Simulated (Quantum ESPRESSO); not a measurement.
# Yb: the choice of smearing

Aim: see how far moments and order energies of Yb move with the smearing, and what each rung costs.

Calculated with Quantum ESPRESSO 7.5; PBE; plane waves with SSSP 1.3 efficiency PBE potentials, no spin-orbit coupling (settings of the first rung).

### Step 1. Set-up

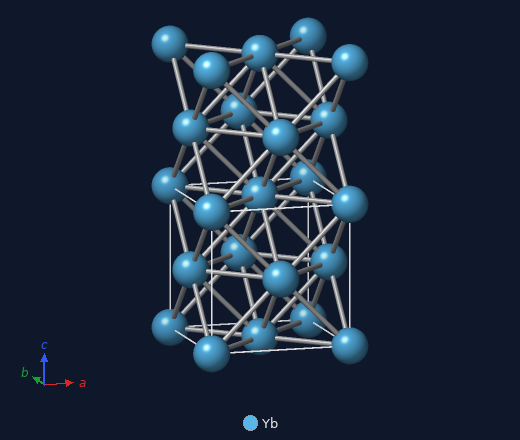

The starting structure, seen slightly off an axis (ytterbium blue). 1×1×2 cells are drawn. This picture shows the conventional cell, with its axes. Some periodic images of atoms are drawn too.

Coordinates:

```cif
data_structure
_symmetry_space_group_name_H-M 'Fm-3m'
_symmetry_Int_Tables_number 225
_cell_length_a 5.4862
_cell_length_b 5.4862
_cell_length_c 5.4862
_cell_angle_alpha 90.000
_cell_angle_beta 90.000
_cell_angle_gamma 90.000
_cell_volume 165.13
loop_
_atom_site_label
_atom_site_type_symbol
_atom_site_symmetry_multiplicity
_atom_site_Wyckoff_symbol
_atom_site_fract_x
_atom_site_fract_y
_atom_site_fract_z
_atom_site_occupancy
Yb1 Yb 4 a 0.00000 0.00000 0.00000 1
```

The cell comes from the Crystallography Open Database.

### Step 2. Rung 1, start ferro +

pw.in reads:

```
&CONTROL
  calculation = 'scf'
  prefix = 'pwscf'
  outdir = './tmp'
  pseudo_dir = './pseudo'
  disk_io = 'nowf'
/
&SYSTEM
  ibrav = 0
  nat = 1
  ntyp = 1
  ecutwfc = 50
  ecutrho = 400
  nbnd = 19
  occupations = 'smearing'
  smearing = 'fd'
  degauss = 0.02204959
  nspin = 2
  starting_magnetization(1) = 0.0417
/
&ELECTRONS
  conv_thr = 2d-09
  electron_maxstep = 150
  mixing_beta = 0.3
/
ATOMIC_SPECIES
Yb    173.0540 Yb.paw.z_24.atompaw.wentzcovitch.v1.2.upf
CELL_PARAMETERS bohr
   0.0000000000    5.1837077325    5.1837077325
   5.1837077325    0.0000000000    5.1837077325
   5.1837077325    5.1837077325    0.0000000000
ATOMIC_POSITIONS crystal
Yb      0.0000000000    0.0000000000    0.0000000000
K_POINTS automatic
8 8 8 0 0 0
```

Command:

```
$ OMP_NUM_THREADS=1 mpirun -n 2 pw.x -nk 2 -in pw.in > pw.out
```

Log:

```text
Program PWSCF v.7.5 starts

     file Yb.paw.z_24.atompaw.wentzcovitch.v1.2.upf: wavefunction(s)  6S 0P 5D 0D 4F 0F renormalized
     Message from routine setup:
     using ibrav=0 with symmetry is DISCOURAGED, use correct ibrav instead

     K-points division:     npool     =       2
     Subspace diagonalization in iterative solution of the eigenvalue problem:

     bravais-lattice index     =            0
     lattice parameter (alat)  =       7.3309  a.u.
     unit-cell volume          =     278.5810 (a.u.)^3
     number of atoms/cell      =            1
     number of atomic types    =            1
     number of electrons       =        24.00
     number of Kohn-Sham states=           19
     kinetic-energy cutoff     =      50.0000  Ry
     charge density cutoff     =     400.0000  Ry
     scf convergence threshold =      2.0E-09
     mixing beta               =       0.3000
     number of iterations used =            8  plain     mixing
     Exchange-correlation= SLA PW PBX PBC
                           (   1   4   3   4   0   0   0)

     celldm(1)=   7.330870  celldm(2)=   0.000000  celldm(3)=   0.000000
     celldm(4)=   0.000000  celldm(5)=   0.000000  celldm(6)=   0.000000

     crystal axes: (cart. coord. in units of alat)
               a(1) = (   0.000000   0.707107   0.707107 )
               a(2) = (   0.707107   0.000000   0.707107 )
               a(3) = (   0.707107   0.707107   0.000000 )

     reciprocal axes: (cart. coord. in units 2 pi/alat)
               b(1) = ( -0.707107  0.707107  0.707107 )
               b(2) = (  0.707107 -0.707107  0.707107 )
               b(3) = (  0.707107  0.707107 -0.707107 )

     PseudoPot. # 1 for Yb read from file:
     Yb.paw.z_24.atompaw.wentzcovitch.v1.2.upf
     Pseudo is Projector augmented-wave + core cor, Zval = 24.0

     atomic species   valence    mass     pseudopotential
     Yb               24.00   173.05400     Yb( 1.00)

     Starting magnetic structure
     atomic species   magnetization
     Yb              0.042

     48 Sym. Ops., with inversion, found

   Cartesian axes

     site n.     atom                  positions (alat units)
         1        Yb     tau(   1) = (   0.0000000   0.0000000   0.0000000  )

     number of k points=    29  Fermi-Dirac smearing, width (Ry)=  0.0220
                       cart. coord. in units 2pi/alat
        k(    1) = (   0.0000000   0.0000000   0.0000000), wk =   0.0019531
        k(    2) = (   0.0883883   0.0883883  -0.0883883), wk =   0.0156250
        k(    3) = (   0.1767767   0.1767767  -0.1767767), wk =   0.0156250
        k(    4) = (   0.2651650   0.2651650  -0.2651650), wk =   0.0156250
        k(    5) = (  -0.3535534  -0.3535534   0.3535534), wk =   0.0078125
        [... 24 further k-points ...]

     Dense  grid:    37509 G-vectors     FFT dimensions: (  48,  48,  48)

     Smooth grid:    13371 G-vectors     FFT dimensions: (  36,  36,  36)

     Generating pointlists ...
     new r_m :   0.4125 (alat units)  3.0240 (a.u.) for type    1

     Initial potential from superposition of free atoms

     starting charge      23.9960, renormalised to      24.0000
     Starting wfcs are   32 randomized atomic wfcs
     Checking if some PAW data can be deallocated...

     Self-consistent Calculation

     iteration #  1     ecut=    50.00 Ry     beta= 0.30
     Davidson diagonalization with overlap
     ethr =  1.00E-02,  avg # of iterations =  6.1

     total energy              =   -1010.95465378 Ry
     estimated scf accuracy    <       0.36190136 Ry

     total magnetization       =     0.09 Bohr mag/cell
     absolute magnetization    =     0.09 Bohr mag/cell

     iteration #  2     ecut=    50.00 Ry     beta= 0.30
     Davidson diagonalization with overlap
     ethr =  1.51E-03,  avg # of iterations =  2.1

     total energy              =   -1010.59160321 Ry
     estimated scf accuracy    <       3.01023138 Ry

     total magnetization       =     1.24 Bohr mag/cell
     absolute magnetization    =     1.24 Bohr mag/cell

     [... further iterations left out ...]

     iteration # 27     ecut=    50.00 Ry     beta= 0.30
     Davidson diagonalization with overlap
     ethr =  1.06E-11,  avg # of iterations =  2.0

     total energy              =   -1011.13370545 Ry
     estimated scf accuracy    <          2.7E-09 Ry

     total magnetization       =     0.00 Bohr mag/cell
     absolute magnetization    =     0.00 Bohr mag/cell

     iteration # 28     ecut=    50.00 Ry     beta= 0.30
     Davidson diagonalization with overlap
     ethr =  1.06E-11,  avg # of iterations =  1.0

     Magnetic moment per site  (integrated on atomic sphere of radius R)
     atom   1 (R=0.413)  charge= 22.8318  magn=  0.0000

     End of self-consistent calculation

     [... lines left out ...]
     the Fermi energy is     9.5074 ev

!    total energy              =   -1011.13370545 Ry
     total all-electron energy =     -1011.133705 Ry
     estimated scf accuracy    <          4.3E-11 Ry
     smearing contrib. (-TS)   =      -0.06116516 Ry
     internal energy E=F+TS    =   -1011.07254030 Ry

     The total energy is F=E-TS. E is the sum of the following terms:
     one-electron contribution =    -415.69791298 Ry
     hartree contribution      =     183.78211972 Ry
     xc contribution           =     -38.16428322 Ry
     ewald contribution        =    -254.72892097 Ry
     one-center paw contrib.   =    -486.26354284 Ry

     total magnetization       =     0.00 Bohr mag/cell
     absolute magnetization    =     0.00 Bohr mag/cell

     convergence has been achieved in  28 iterations

=------------------------------------------------------------------------------=
   JOB DONE.
=------------------------------------------------------------------------------=
```

It took 87 s on 2 MPI ranks of Arm Neoverse V1, shared host; peak memory 0.5 GiB.

The spin moment in the atom's sphere vanishes on all atoms.

This step gave:

| Item | Value |
| --- | --- |
| magnetization | 0 μB |
| final state | non-magnetic |

### Step 3. Rung 1, start antiferro q=(0,1/2,1/2) +-

The wavevector q is in fractions of the reciprocal vectors of the crystal's primitive cell, as the cells of these inputs are built from it; moments change sign between cells as cos(2π q·R).

pw.in reads:

```
&CONTROL
  calculation = 'scf'
  prefix = 'pwscf'
  outdir = './tmp'
  pseudo_dir = './pseudo'
  disk_io = 'nowf'
/
&SYSTEM
  ibrav = 0
  nat = 2
  ntyp = 2
  ecutwfc = 50
  ecutrho = 400
  nbnd = 32
  occupations = 'smearing'
  smearing = 'fd'
  degauss = 0.02204959
  nspin = 2
  starting_magnetization(1) = 0.0417
  starting_magnetization(2) = -0.0417
/
&ELECTRONS
  conv_thr = 4d-09
  electron_maxstep = 150
  mixing_beta = 0.3
/
ATOMIC_SPECIES
Yb1   173.0540 Yb.paw.z_24.atompaw.wentzcovitch.v1.2.upf
Yb2   173.0540 Yb.paw.z_24.atompaw.wentzcovitch.v1.2.upf
CELL_PARAMETERS bohr
   0.0000000000    5.1837077325    5.1837077325
  10.3674154649    0.0000000000   10.3674154649
  10.3674154649    5.1837077325    5.1837077325
ATOMIC_POSITIONS crystal
Yb1     0.0000000000    0.0000000000    0.0000000000
Yb2     0.0000000000    0.5000000000    0.0000000000
K_POINTS automatic
8 4 8 0 0 0
```

Log:

```text
     [... lines left out ...]
Program PWSCF v.7.5 starts
     [... lines left out ...]
     number of atoms/cell      =            2
     [... lines left out ...]
     number of electrons       =        48.00
     number of Kohn-Sham states=           32
     kinetic-energy cutoff     =      50.0000  Ry
     charge density cutoff     =     400.0000  Ry
     scf convergence threshold =      4.0E-09
     [... lines left out ...]
     16 Sym. Ops., with inversion, found
     [... lines left out ...]
     number of k points=    39  Fermi-Dirac smearing, width (Ry)=  0.0220
     [... lines left out ...]
     iteration # 35     ecut=    50.00 Ry     beta= 0.30
     [... lines left out ...]
     Magnetic moment per site  (integrated on atomic sphere of radius R)
     atom   1 (R=0.412)  charge= 22.8318  magn=  0.0000
     atom   2 (R=0.412)  charge= 22.8318  magn=  0.0000
     [... lines left out ...]
     the Fermi energy is     9.5074 ev
!    total energy              =   -2022.26741090 Ry
     [... lines left out ...]
     estimated scf accuracy    <          2.0E-09 Ry
     smearing contrib. (-TS)   =      -0.12232280 Ry
     [... lines left out ...]
     total magnetization       =     0.00 Bohr mag/cell
     absolute magnetization    =     0.00 Bohr mag/cell
     convergence has been achieved in  35 iterations
```

The job ended after 9.4 min (2 MPI ranks; peak memory 1 GiB).

The spin moment in the atom's sphere vanishes on all atoms.

Numbers from this step:

```yaml
magnetization: 0 μB
final_state: non-magnetic
```

### Step 4. Rung 2, start ferro +

pw.in reads:

```
&CONTROL
  calculation = 'scf'
  prefix = 'pwscf'
  outdir = './tmp'
  pseudo_dir = './pseudo'
  disk_io = 'nowf'
/
&SYSTEM
  ibrav = 0
  nat = 1
  ntyp = 1
  ecutwfc = 50
  ecutrho = 400
  nbnd = 19
  occupations = 'smearing'
  smearing = 'fd'
  degauss = 0.00734986
  nspin = 2
  starting_magnetization(1) = 0.0417
/
&ELECTRONS
  conv_thr = 2d-09
  electron_maxstep = 150
  mixing_beta = 0.3
/
ATOMIC_SPECIES
Yb    173.0540 Yb.paw.z_24.atompaw.wentzcovitch.v1.2.upf
CELL_PARAMETERS bohr
   0.0000000000    5.1837077325    5.1837077325
   5.1837077325    0.0000000000    5.1837077325
   5.1837077325    5.1837077325    0.0000000000
ATOMIC_POSITIONS crystal
Yb      0.0000000000    0.0000000000    0.0000000000
K_POINTS automatic
8 8 8 0 0 0
```

Log:

```text
     [... lines left out ...]
Program PWSCF v.7.5 starts
     [... lines left out ...]
     number of atoms/cell      =            1
     [... lines left out ...]
     number of electrons       =        24.00
     number of Kohn-Sham states=           19
     kinetic-energy cutoff     =      50.0000  Ry
     charge density cutoff     =     400.0000  Ry
     scf convergence threshold =      2.0E-09
     [... lines left out ...]
     48 Sym. Ops., with inversion, found
     [... lines left out ...]
     number of k points=    29  Fermi-Dirac smearing, width (Ry)=  0.0073
     [... lines left out ...]
     iteration # 34     ecut=    50.00 Ry     beta= 0.30
     [... lines left out ...]
     Magnetic moment per site  (integrated on atomic sphere of radius R)
     atom   1 (R=0.413)  charge= 22.8578  magn= -0.0000
     [... lines left out ...]
     the Fermi energy is     9.5586 ev
!    total energy              =   -1011.10448069 Ry
     [... lines left out ...]
     estimated scf accuracy    <          1.9E-09 Ry
     smearing contrib. (-TS)   =      -0.00765720 Ry
     [... lines left out ...]
     total magnetization       =    -0.00 Bohr mag/cell
     absolute magnetization    =     0.00 Bohr mag/cell
     convergence has been achieved in  34 iterations
```

The job ended after 1.7 min (2 MPI ranks; peak memory 0.5 GiB).

Read from the output:

```yaml
magnetization: 0 μB
final_state: non-magnetic
largest_moment: 0 μB
```

### Step 5. Rung 2, start antiferro q=(0,1/2,1/2) +-

pw.in reads:

```
&CONTROL
  calculation = 'scf'
  prefix = 'pwscf'
  outdir = './tmp'
  pseudo_dir = './pseudo'
  disk_io = 'nowf'
/
&SYSTEM
  ibrav = 0
  nat = 2
  ntyp = 2
  ecutwfc = 50
  ecutrho = 400
  nbnd = 32
  occupations = 'smearing'
  smearing = 'fd'
  degauss = 0.00734986
  nspin = 2
  starting_magnetization(1) = 0.0417
  starting_magnetization(2) = -0.0417
/
&ELECTRONS
  conv_thr = 4d-09
  electron_maxstep = 150
  mixing_beta = 0.3
/
ATOMIC_SPECIES
Yb1   173.0540 Yb.paw.z_24.atompaw.wentzcovitch.v1.2.upf
Yb2   173.0540 Yb.paw.z_24.atompaw.wentzcovitch.v1.2.upf
CELL_PARAMETERS bohr
   0.0000000000    5.1837077325    5.1837077325
  10.3674154649    0.0000000000   10.3674154649
  10.3674154649    5.1837077325    5.1837077325
ATOMIC_POSITIONS crystal
Yb1     0.0000000000    0.0000000000    0.0000000000
Yb2     0.0000000000    0.5000000000    0.0000000000
K_POINTS automatic
8 4 8 0 0 0
```

Log:

```text
     [... lines left out ...]
Program PWSCF v.7.5 starts
     [... lines left out ...]
     number of atoms/cell      =            2
     [... lines left out ...]
     number of electrons       =        48.00
     number of Kohn-Sham states=           32
     kinetic-energy cutoff     =      50.0000  Ry
     charge density cutoff     =     400.0000  Ry
     scf convergence threshold =      4.0E-09
     [... lines left out ...]
     16 Sym. Ops., with inversion, found
     [... lines left out ...]
     number of k points=    39  Fermi-Dirac smearing, width (Ry)=  0.0073
     [... lines left out ...]
     iteration # 26     ecut=    50.00 Ry     beta= 0.30
     [... lines left out ...]
     Magnetic moment per site  (integrated on atomic sphere of radius R)
     atom   1 (R=0.412)  charge= 22.8577  magn= -0.0001
     atom   2 (R=0.412)  charge= 22.8578  magn= -0.0001
     [... lines left out ...]
     the Fermi energy is     9.5586 ev
!    total energy              =   -2022.20896138 Ry
     [... lines left out ...]
     estimated scf accuracy    <          3.8E-09 Ry
     smearing contrib. (-TS)   =      -0.01531100 Ry
     [... lines left out ...]
     total magnetization       =     0.00 Bohr mag/cell
     absolute magnetization    =     0.00 Bohr mag/cell
     convergence has been achieved in  26 iterations
```

The job ended after 7.2 min (2 MPI ranks; peak memory 1 GiB).

Numbers from this step:

- magnetization: 0 μB
- final state: non-magnetic
- largest moment: 0 μB

### Step 6. Rung 3, start ferro +

pw.in reads:

```
&CONTROL
  calculation = 'scf'
  prefix = 'pwscf'
  outdir = './tmp'
  pseudo_dir = './pseudo'
  disk_io = 'nowf'
/
&SYSTEM
  ibrav = 0
  nat = 1
  ntyp = 1
  ecutwfc = 50
  ecutrho = 400
  nbnd = 19
  occupations = 'smearing'
  smearing = 'fd'
  degauss = 0.00183747
  nspin = 2
  starting_magnetization(1) = 0.0417
/
&ELECTRONS
  conv_thr = 2d-09
  electron_maxstep = 150
  mixing_beta = 0.3
/
ATOMIC_SPECIES
Yb    173.0540 Yb.paw.z_24.atompaw.wentzcovitch.v1.2.upf
CELL_PARAMETERS bohr
   0.0000000000    5.1837077325    5.1837077325
   5.1837077325    0.0000000000    5.1837077325
   5.1837077325    5.1837077325    0.0000000000
ATOMIC_POSITIONS crystal
Yb      0.0000000000    0.0000000000    0.0000000000
K_POINTS automatic
8 8 8 0 0 0
```

Log:

```text
     [... lines left out ...]
Program PWSCF v.7.5 starts
     [... lines left out ...]
     number of atoms/cell      =            1
     [... lines left out ...]
     number of electrons       =        24.00
     number of Kohn-Sham states=           19
     kinetic-energy cutoff     =      50.0000  Ry
     charge density cutoff     =     400.0000  Ry
     scf convergence threshold =      2.0E-09
     [... lines left out ...]
     48 Sym. Ops., with inversion, found
     [... lines left out ...]
     number of k points=    29  Fermi-Dirac smearing, width (Ry)=  0.0018
     [... lines left out ...]
     iteration # 35     ecut=    50.00 Ry     beta= 0.30
     [... lines left out ...]
     Magnetic moment per site  (integrated on atomic sphere of radius R)
     atom   1 (R=0.413)  charge= 22.8686  magn=  0.0000
     [... lines left out ...]
     the Fermi energy is     9.5531 ev
!    total energy              =   -1011.10155841 Ry
     [... lines left out ...]
     estimated scf accuracy    <          1.8E-09 Ry
     smearing contrib. (-TS)   =      -0.00013457 Ry
     [... lines left out ...]
     total magnetization       =     0.00 Bohr mag/cell
     absolute magnetization    =     0.00 Bohr mag/cell
     convergence has been achieved in  35 iterations
```

It took 1.9 min on 2 MPI ranks; peak memory 0.5 GiB; 3.7 min of CPU time.

Read from the output:

* magnetization: 0 μB
* final state: non-magnetic
* largest moment: 0 μB

### Step 7. Rung 3, start antiferro q=(0,1/2,1/2) +-

pw.in reads:

```
&CONTROL
  calculation = 'scf'
  prefix = 'pwscf'
  outdir = './tmp'
  pseudo_dir = './pseudo'
  disk_io = 'nowf'
/
&SYSTEM
  ibrav = 0
  nat = 2
  ntyp = 2
  ecutwfc = 50
  ecutrho = 400
  nbnd = 32
  occupations = 'smearing'
  smearing = 'fd'
  degauss = 0.00183747
  nspin = 2
  starting_magnetization(1) = 0.0417
  starting_magnetization(2) = -0.0417
/
&ELECTRONS
  conv_thr = 4d-09
  electron_maxstep = 150
  mixing_beta = 0.3
/
ATOMIC_SPECIES
Yb1   173.0540 Yb.paw.z_24.atompaw.wentzcovitch.v1.2.upf
Yb2   173.0540 Yb.paw.z_24.atompaw.wentzcovitch.v1.2.upf
CELL_PARAMETERS bohr
   0.0000000000    5.1837077325    5.1837077325
  10.3674154649    0.0000000000   10.3674154649
  10.3674154649    5.1837077325    5.1837077325
ATOMIC_POSITIONS crystal
Yb1     0.0000000000    0.0000000000    0.0000000000
Yb2     0.0000000000    0.5000000000    0.0000000000
K_POINTS automatic
8 4 8 0 0 0
```

Log:

```text
     [... lines left out ...]
Program PWSCF v.7.5 starts
     [... lines left out ...]
     number of atoms/cell      =            2
     [... lines left out ...]
     number of electrons       =        48.00
     number of Kohn-Sham states=           32
     kinetic-energy cutoff     =      50.0000  Ry
     charge density cutoff     =     400.0000  Ry
     scf convergence threshold =      4.0E-09
     [... lines left out ...]
     16 Sym. Ops., with inversion, found
     [... lines left out ...]
     number of k points=    39  Fermi-Dirac smearing, width (Ry)=  0.0018
     [... lines left out ...]
     iteration # 34     ecut=    50.00 Ry     beta= 0.30
     [... lines left out ...]
     Magnetic moment per site  (integrated on atomic sphere of radius R)
     atom   1 (R=0.412)  charge= 22.8686  magn= -0.0000
     atom   2 (R=0.412)  charge= 22.8686  magn=  0.0000
     [... lines left out ...]
     the Fermi energy is     9.5531 ev
!    total energy              =   -2022.20311681 Ry
     [... lines left out ...]
     estimated scf accuracy    <          1.1E-09 Ry
     smearing contrib. (-TS)   =      -0.00026917 Ry
     [... lines left out ...]
     total magnetization       =    -0.00 Bohr mag/cell
     absolute magnetization    =     0.00 Bohr mag/cell
     convergence has been achieved in  34 iterations
```

It took 9.5 min on 2 MPI ranks; peak memory 1 GiB.

This step gave:

* magnetization: 0 μB
* final state: non-magnetic
* largest moment: 0 μB

[end of part 1 of 2]

[Logs and program files are shortened in this print: banners, set-up blocks, solver, clock and traceback lines can be left out without a mark of their own.]

[Logs are printed without paths, hosts, clocks, repeated set-up lines and the standing remarks that a program may print on its own settings, such as how far it seeks lower states.]

[Hosts, paths, dates, database ids (printed as entryN), source tags and the programs' standing remarks are cut or masked in the printed files.]

[Where a cell is said to come from a database of computed structures, the database is the Materials Project.]
